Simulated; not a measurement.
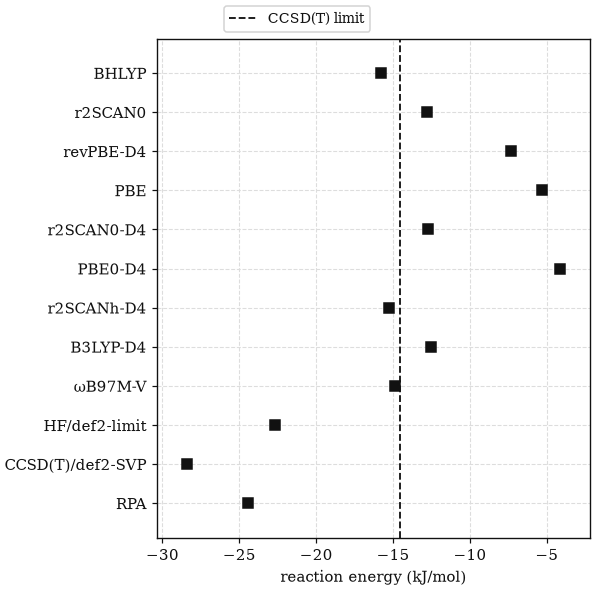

Electronic reaction energy of CH₆GaOSb ([CH3][Sb]([OH])[GaH2]) + C₂H₆O (CCO) → C₂H₇GaO (CC[O][GaH2]) + CH₅OSb ([CH3][SbH][OH]) (SMILES in brackets) at several levels (functionals in def2-TZVPP unless a basis is named), isolated molecules at PBE0-D4 triple-zeta geometries, minima by their frequencies, no zero-point or thermal terms. The line is frozen-core CCSD(T) at the basis limit (MP2 extrapolated from triple and quadruple zeta, plus CCSD(T) less MP2 in a smaller set). RPA holds a correlation term that converges slowly with the basis, so part of the distance to the limit is basis error. No dispersion term is added to BHLYP, r2SCAN0 and PBE. The distance of CCSD(T)/def2-SVP to the limit includes basis error. Core potentials past Kr. The limit lies 6.4 kJ/mol from CCSD(T)/def2-TZVPP, so the line itself is uncertain by a part of that.

Which level comes closest to the line (CCSD(T) limit), and which misses most?

Closest ωB97M-V (−14.9 kJ/mol), against −14.6 kJ/mol; farthest CCSD(T)/def2-SVP (−28.4 kJ/mol).

Give the values.

```
           level  kJ/mol  less CCSD(T) limit
           BHLYP   −15.8                −1.2
         r2SCAN0   −12.8                 1.7
       revPBE-D4    −7.3                 7.2
             PBE    −5.3                 9.2
      r2SCAN0-D4   −12.7                 1.8
         PBE0-D4    −4.2                10.4
      r2SCANh-D4   −15.2                −0.7
        B3LYP-D4   −12.5                 2.0
         ωB97M-V   −14.9                −0.3
   HF/def2-limit   −22.7                −8.2
CCSD(T)/def2-SVP   −28.4               −13.8
             RPA   −24.4                −9.9
   CCSD(T) limit   −14.6                 0.0
```

Note: no scalar relativity up to krypton; outer-core shells are correlated without core-valence functions, which makes the correlated values less sure; spin-orbit coupling is left out, and with Sb it can shift these values; one conformer of each flexible molecule.
